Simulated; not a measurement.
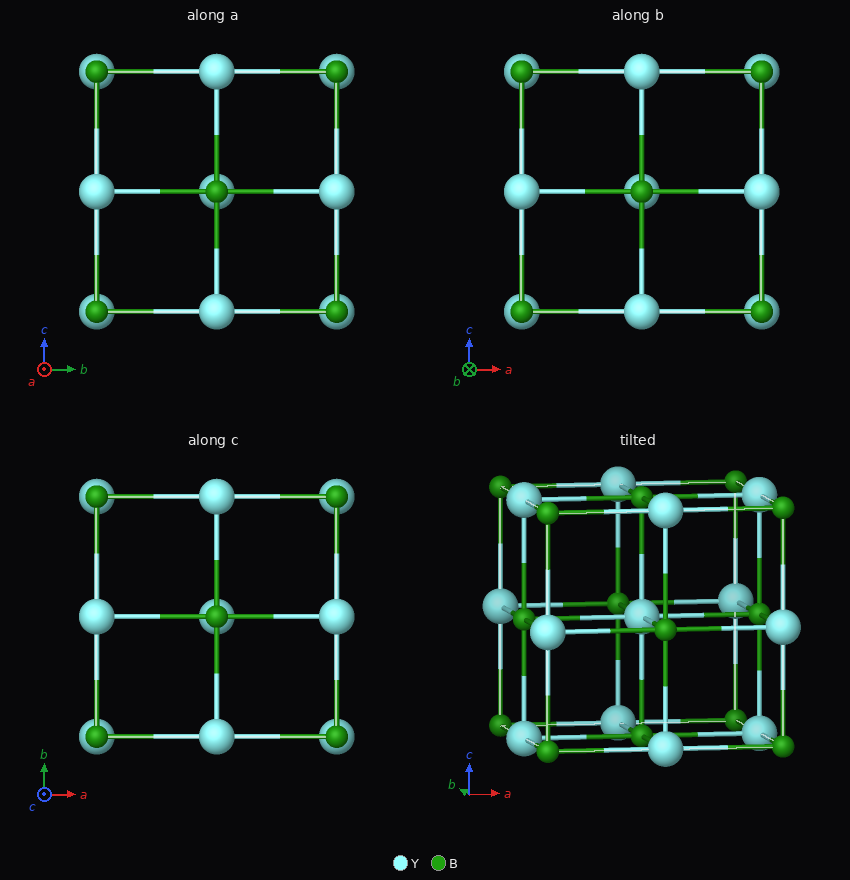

A ball-and-stick picture of a crystal structure, seen along the a axis, along the b axis, along the c axis and slightly off an axis. One conventional unit cell is framed, with atoms on its boundary repeated.

Lattice parameters: a = 5.2880 Å, b = 5.2880 Å, c = 5.2880 Å, α = 90.000°, β = 90.000°, γ = 90.000°.

Record the structure as a CIF in P1 with every atom of the cell.

Answer.
```cif
data_structure
_symmetry_space_group_name_H-M 'P 1'
_symmetry_Int_Tables_number 1
_cell_length_a 5.2880
_cell_length_b 5.2880
_cell_length_c 5.2880
_cell_angle_alpha 90.000
_cell_angle_beta 90.000
_cell_angle_gamma 90.000
_cell_volume 147.87
loop_
_atom_site_label
_atom_site_type_symbol
_atom_site_fract_x
_atom_site_fract_y
_atom_site_fract_z
_atom_site_occupancy
Y1 Y 0.5000 0.0000 0.0000 1
B1 B 0.0000 0.0000 0.0000 1
Y2 Y 0.5000 0.5000 0.5000 1
B2 B 0.0000 0.5000 0.5000 1
Y3 Y 0.0000 0.0000 0.5000 1
B3 B 0.5000 0.0000 0.5000 1
Y4 Y 0.0000 0.5000 0.0000 1
B4 B 0.5000 0.5000 0.0000 1
```

The structure comes from a structure type filled with these elements by a generator (whether the compound takes this form wasn't checked). The cell was then set to another volume. A calculation with the program used it as input.

Run time: the PBEsol single point behind this (2 atoms in its input) needed 0.94 s of wall time on 4 threads (processor not recorded). The program was a development build.
